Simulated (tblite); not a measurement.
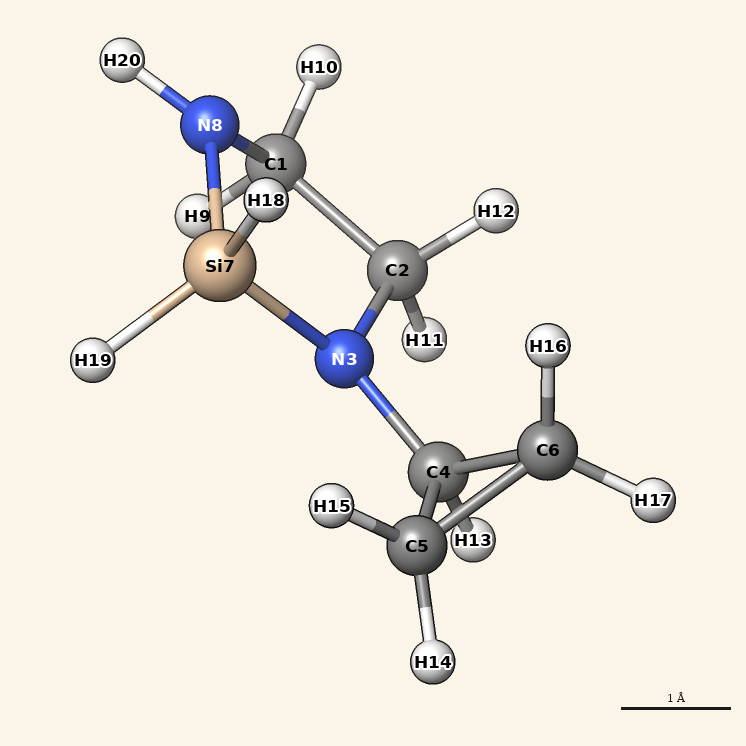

Atoms carry their numbers in the input. The geometry was computed by an optimisation with GFN2-xTB. A GFN2-xTB frequency run at this geometry shows a minimum.

Q: What is the geometry at C2?

A: C2 has 4 neighbours (C1 at 1.53, N3 at 1.45, H11 at 1.10, H12 at 1.10 Å); the arrangement is tetrahedral.

Q: How are the neighbours of atom 1 arranged?

A: C1 has 4 neighbours (C2 at 1.53, N8 at 1.45, H9 at 1.10, H10 at 1.09 Å); the arrangement is tetrahedral.

Q: What is the dihedral angle N8–C1–C2–N3?

A: 37° in size, that is gauche.

Run time: the GFN2-xTB harmonic vibrations run behind this (20 atoms in its input) took 2.6 s on one thread of Intel Xeon at 2.5 GHz, with a peak memory of 0.18 GiB. The host was shared with other jobs, which can slow a run.
